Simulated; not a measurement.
## Run report: C3H4AlF, geometry relaxation

System: C3H4AlF, SMILES C#[C][Al]([CH3])[F].
Method: B3LYP/def2-SVP, RKS.

The geometry comes from this level: PBE0-D4/def2-TZVP. Figures and captions count atoms from 1; the log counts them from 0 in places.

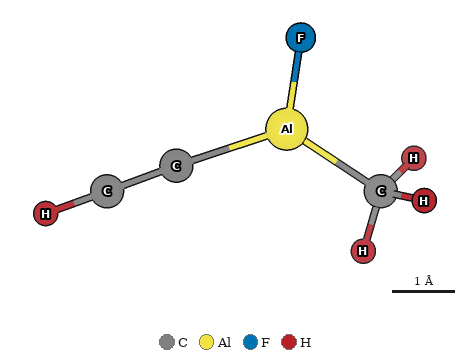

Figure 1. The structure as given in the input (ball-and-stick view, seen at a tilt). Sticks mark near contacts.

## Key numbers

```csv
quantity,value
outcome,converged
total energy,−458.808651 hartree
basis functions,94
largest force,0.008 eV/Å
SCF solution under orbital rotations,stable
dipole moment,1.96 D
hardware,"1 thread of Intel Xeon @ 2.90GHz (Ice Lake), 32 GiB of memory available, shared host"
wall time,18 s
peak memory,0.2 GiB
```

## Input file
```yaml
crystal:
  periodic: [false, false, false]
  atoms:
    - {symbol: C, position_ang: [0.214800, 2.769900, 0.344200]}
    - {symbol: C, position_ang: [0.305500, 1.631300, -0.055000]}
    - {symbol: Al, position_ang: [0.406600, -0.178300, -0.626600]}
    - {symbol: C, position_ang: [-0.438400, -1.662200, 0.274100]}
    - {symbol: F, position_ang: [1.286200, -0.460300, -1.993400]}
    - {symbol: H, position_ang: [0.139200, 3.776200, 0.690400]}
    - {symbol: H, position_ang: [-1.159600, -2.156900, -0.383600]}
    - {symbol: H, position_ang: [0.298900, -2.419800, 0.555700]}
    - {symbol: H, position_ang: [-0.964600, -1.346100, 1.177300]}
basis:
  gaussian: {orbitals: def2-SVP}
hamiltonian: {xc: {name: B3LYP}}
relax: {}
```

Launched with:
```bash
dft run in.yaml --threads 1 --pin off --max-ram 3480MiB --events-out events.jsonl --progress --plain --runs-dir runs
```

## Output
```
The last accepted step is kept in runs//last_step.txt (removed where the run ends without a failure and the disk answers)
Functional definition: B3LYP
  name "B3LYP"
  parameter a0 = 0.2
  parameter ax = 0.72
  parameter ac = 0.81
  exchange = (1 - a0 - ax)*slater_x + ax*b88_x + a0*exact_x
  correlation = (1 - ac)*vwn_rpa_c + ac*lyp_c
1013 factors; integrals over basis functions are off by at most 3.0e-4 eV
mean field evaluation 1: about -12473.7932 eV, gradient 6.8e1 eV
mean field evaluation 2: about -12468.0297 eV, gradient 8.6e1 eV
mean field evaluation 4: about -12484.7502 eV, gradient 3.8e0 eV
mean field evaluation 8: about -12484.7975 eV, gradient 3.7e-1 eV
mean field evaluation 16: about -12484.7978 eV, gradient 7.8e-6 eV
mean field -12484.79784481 eV, -458.8078582968 hartree, gradient 7.8e-6 eV, S^2 0.000000; 0 other end points of the search recorded, 0 dependent functions left out
the calculation of the forces begins
reference -12484.79809830 eV, -458.8078676125 hartree; 22, 22 occupied and 72, 72 virtual orbitals, 1013 factors
relax step   1: F+E_penalty+E_count = -12484.79784481 eV  Δ(F+E_penalty+E_count) = +0.000e0 eV  max|allowed force component| = 1.025e0 eV/Å  Δτ_max = 0.0000 Å  (26 SCF iters, accepted)
these checks for a lower state are left out or cut short: starts, cluster_reference, orbital_swaps, neighbouring_geometries, increment
1013 factors; integrals over basis functions are off by at most 3.1e-4 eV
mean field -12484.81652150 eV, -458.8085446526 hartree, gradient 1.0e-5 eV, S^2 0.000000; 0 other end points of the search recorded, 0 dependent functions left out
the calculation of the forces begins
reference -12484.81677558 eV, -458.8085539900 hartree; 22, 22 occupied and 72, 72 virtual orbitals, 1013 factors
relax step   2: F+E_penalty+E_count = -12484.81652150 eV  Δ(F+E_penalty+E_count) = -1.868e-2 eV  max|allowed force component| = 2.887e-1 eV/Å  Δτ_max = 0.0229 Å  (32 SCF iters, accepted)
these checks for a lower state are left out or cut short: starts, cluster_reference, orbital_swaps, neighbouring_geometries, increment
1013 factors; integrals over basis functions are off by at most 3.1e-4 eV
mean field -12484.81903312 eV, -458.8086369530 hartree, gradient 1.1e-5 eV, S^2 0.000000; 0 other end points of the search recorded, 0 dependent functions left out
the calculation of the forces begins
reference -12484.81928730 eV, -458.8086462937 hartree; 22, 22 occupied and 72, 72 virtual orbitals, 1013 factors
relax step   3: F+E_penalty+E_count = -12484.81903312 eV  Δ(F+E_penalty+E_count) = -2.512e-3 eV  max|allowed force component| = 5.205e-2 eV/Å  Δτ_max = 0.0078 Å  (34 SCF iters, accepted)
these checks for a lower state are left out or cut short: starts, cluster_reference, orbital_swaps, neighbouring_geometries, increment
1013 factors; integrals over basis functions are off by at most 3.1e-4 eV
mean field evaluation 32: about -12484.8186 eV, gradient 5.2e-1 eV
mean field -12484.81907060 eV, -458.8086383302 hartree, gradient 1.9e-5 eV, S^2 0.000000; 0 other end points of the search recorded, 0 dependent functions left out
the calculation of the forces begins
reference -12484.81932474 eV, -458.8086476698 hartree; 22, 22 occupied and 72, 72 virtual orbitals, 1013 factors
relax step   4: F+E_penalty+E_count = -12484.81907060 eV  Δ(F+E_penalty+E_count) = -3.748e-5 eV  max|allowed force component| = 2.459e-2 eV/Å  Δτ_max = 0.0083 Å  (25 SCF iters, accepted)
these checks for a lower state are left out or cut short: starts, cluster_reference, orbital_swaps, neighbouring_geometries, increment
1013 factors; integrals over basis functions are off by at most 3.2e-4 eV
mean field -12484.81915201 eV, -458.8086413221 hartree, gradient 6.0e-5 eV, S^2 0.000000; 0 other end points of the search recorded, 0 dependent functions left out
the calculation of the forces begins
reference -12484.81940615 eV, -458.8086506614 hartree; 22, 22 occupied and 72, 72 virtual orbitals, 1013 factors
relax step   5: F+E_penalty+E_count = -12484.81915201 eV  Δ(F+E_penalty+E_count) = -8.141e-5 eV  max|allowed force component| = 7.860e-3 eV/Å  Δτ_max = 0.0022 Å  (21 SCF iters, accepted)
```

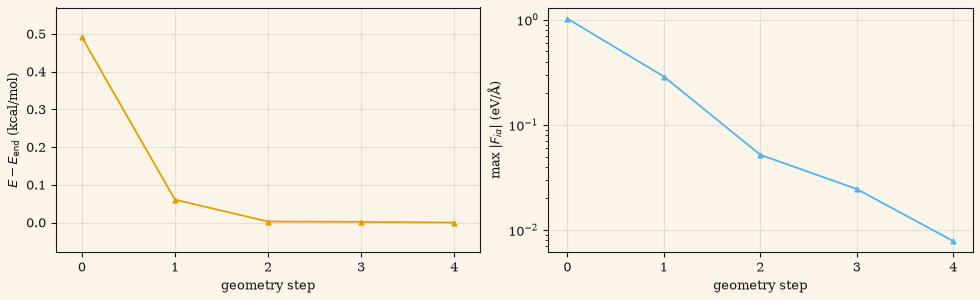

Figure 2. Progress of the relaxation, step by step (the first geometry is step 0 here and step 1 in the log).

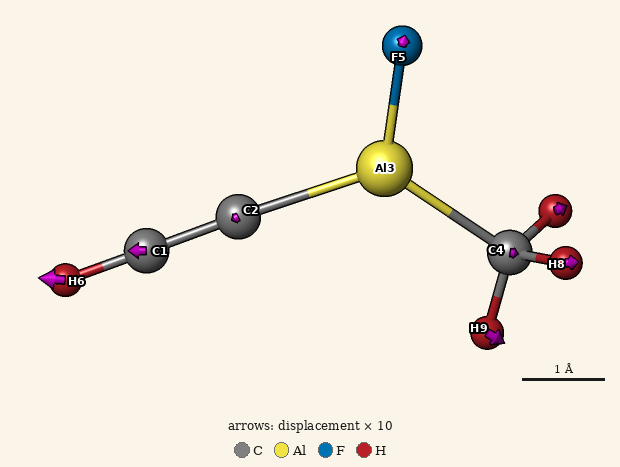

Figure 3. The starting structure with the displacements as pink arrows, magnified 10 times (ball-and-stick view, seen at a tilt). The two geometries are laid on each other by the best rigid fit. H6 moves most after the best rigid fit: 0.035 Å. Largest moves by element: H 0.035 Å, C 0.024 Å, F 0.015 Å, Al 0.005 Å. Among the contacts that change: Al3–F5 1.650 → 1.670 Å, C1–C2 1.210 → 1.222 Å, Al3–C4 1.931 → 1.940 Å, C4–H7 1.094 → 1.104 Å. The energy falls by 0.49 kcal/mol in 4 geometry steps. The largest force component goes from 1 to 0.0079 eV/Å. (Atoms are counted from 1 in the order of the input.)

```
1013 factors; integrals over basis functions are off by at most 3.2e-4 eV
mean field -12484.81915201 eV, -458.8086413221 hartree, gradient 6.0e-5 eV, S^2 0.000000; 1 other end points of the search recorded, 0 dependent functions left out
the calculation of the forces begins
reference -12484.81940615 eV, -458.8086506614 hartree; 22, 22 occupied and 72, 72 virtual orbitals, 1013 factors
Total energy: -12484.81940615 eV, -458.8086506614 hartree
Atom 0 at     0.218118     2.793793     0.344801 Å, force     0.002017     0.001889    -0.002446 eV/Å
Atom 1 at     0.303697     1.640870    -0.050476 Å, force    -0.003717    -0.004288     0.003834 eV/Å
Atom 2 at     0.404207    -0.176054    -0.622572 Å, force     0.003627    -0.004804    -0.004814 eV/Å
Atom 3 at    -0.441092    -1.673662     0.275706 Å, force    -0.000752     0.007860     0.002481 eV/Å
Atom 4 at     1.294020    -0.464713    -2.005952 Å, force    -0.003516     0.001648     0.005071 eV/Å
Atom 5 at     0.145951     3.810550     0.688532 Å, force     0.000194     0.001769     0.000147 eV/Å
Atom 6 at    -1.165632    -2.171926    -0.391530 Å, force     0.000113    -0.001570    -0.001546 eV/Å
Atom 7 at     0.304952    -2.437289     0.555470 Å, force     0.001114    -0.001612    -0.001068 eV/Å
Atom 8 at    -0.975620    -1.367769     1.189122 Å, force     0.000920    -0.000893    -0.001660 eV/Å
Dipole moment:    -0.222353     0.049123     0.339497 e Å
```

## Trajectory as extended XYZ (Å, eV, eV/Å), 5 frames, from step=1 to step=5
```
9
Properties=species:S:1:pos:R:3:forces:R:3 step=1 energy=-12484.79784
C     0.2148    2.7699    0.3442   -0.0603   0.8435   0.2861
C     0.3055    1.6313   -0.0550    0.0717  -1.0254  -0.3457
Al    0.4066   -0.1783   -0.6266   -0.2521   0.0996   0.3959
C    -0.4384   -1.6622    0.2741    0.0881   0.1665  -0.0918
F     1.2862   -0.4603   -1.9934    0.3390  -0.1194  -0.5294
H     0.1392    3.7762    0.6904   -0.0256   0.3308   0.1149
H    -1.1596   -2.1569   -0.3836   -0.2147  -0.1470  -0.1898
H     0.2989   -2.4198    0.5557    0.2153  -0.2269   0.0877
H    -0.9646   -1.3461    1.1773   -0.1613   0.0785   0.2720
9
Properties=species:S:1:pos:R:3:forces:R:3 step=2 energy=-12484.81652
C     0.2156    2.7855    0.3466    0.0137  -0.0973  -0.0424
C     0.3062    1.6348   -0.0551   -0.0115   0.0690   0.0325
Al    0.4078   -0.1796   -0.6284   -0.1570   0.0674   0.2477
C    -0.4397   -1.6684    0.2747    0.0212   0.0396  -0.0210
F     1.2913   -0.4656   -2.0024    0.1850  -0.0646  -0.2887
H     0.1404    3.7988    0.6938   -0.0062   0.0741   0.0263
H    -1.1649   -2.1662   -0.3878   -0.0579  -0.0419  -0.0496
H     0.3024   -2.4311    0.5574    0.0557  -0.0630   0.0239
H    -0.9705   -1.3543    1.1844   -0.0430   0.0167   0.0712
9
Properties=species:S:1:pos:R:3:forces:R:3 step=3 energy=-12484.81903
C     0.2164    2.7902    0.3465    0.0063  -0.0083  -0.0109
C     0.3055    1.6389   -0.0533   -0.0060   0.0160   0.0118
Al    0.4071   -0.1779   -0.6270   -0.0317   0.0195   0.0520
C    -0.4406   -1.6710    0.2757   -0.0005  -0.0072  -0.0006
F     1.2954   -0.4663   -2.0086    0.0300  -0.0117  -0.0473
H     0.1420    3.8062    0.6931    0.0000  -0.0101  -0.0024
H    -1.1669   -2.1702   -0.3894    0.0026   0.0014   0.0021
H     0.3036   -2.4358    0.5579   -0.0027   0.0025  -0.0013
H    -0.9739   -1.3602    1.1883    0.0019  -0.0020  -0.0035
9
Properties=species:S:1:pos:R:3:forces:R:3 step=4 energy=-12484.81907
C     0.2185    2.7953    0.3445    0.0013  -0.0001  -0.0019
C     0.3042    1.6423   -0.0507   -0.0067  -0.0054   0.0090
Al    0.4039   -0.1752   -0.6214   -0.0066  -0.0167   0.0044
C    -0.4406   -1.6754    0.2745   -0.0042   0.0246   0.0127
F     1.2927   -0.4652   -2.0043    0.0121   0.0028  -0.0169
H     0.1459    3.8120    0.6887    0.0013  -0.0013  -0.0023
H    -1.1663   -2.1736   -0.3915    0.0034   0.0022  -0.0040
H     0.3046   -2.4393    0.5557    0.0029   0.0023  -0.0042
H    -0.9744   -1.3671    1.1875   -0.0034  -0.0085   0.0032
9
Properties=species:S:1:pos:R:3:forces:R:3 step=5 energy=-12484.81915
C     0.2181    2.7938    0.3448    0.0020   0.0019  -0.0024
C     0.3037    1.6409   -0.0505   -0.0037  -0.0043   0.0038
Al    0.4042   -0.1761   -0.6226    0.0036  -0.0048  -0.0048
C    -0.4411   -1.6737    0.2757   -0.0008   0.0079   0.0025
F     1.2940   -0.4647   -2.0060   -0.0035   0.0016   0.0051
H     0.1460    3.8106    0.6885    0.0002   0.0018   0.0001
H    -1.1656   -2.1719   -0.3915    0.0001  -0.0016  -0.0015
H     0.3050   -2.4373    0.5555    0.0011  -0.0016  -0.0011
H    -0.9756   -1.3678    1.1891    0.0009  -0.0009  -0.0017
```

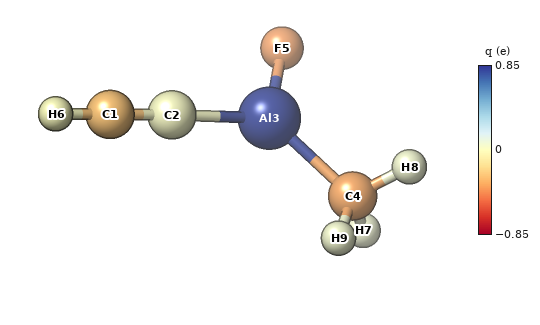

Figure 4. Mulliken charges, as the colour of each atom (ball-and-stick view, seen at a tilt; atoms are numbered from 1 in the order of the input). By element: C −0.35 to +0.02, Al +0.81, F −0.39 and H +0.01 to +0.05 e.
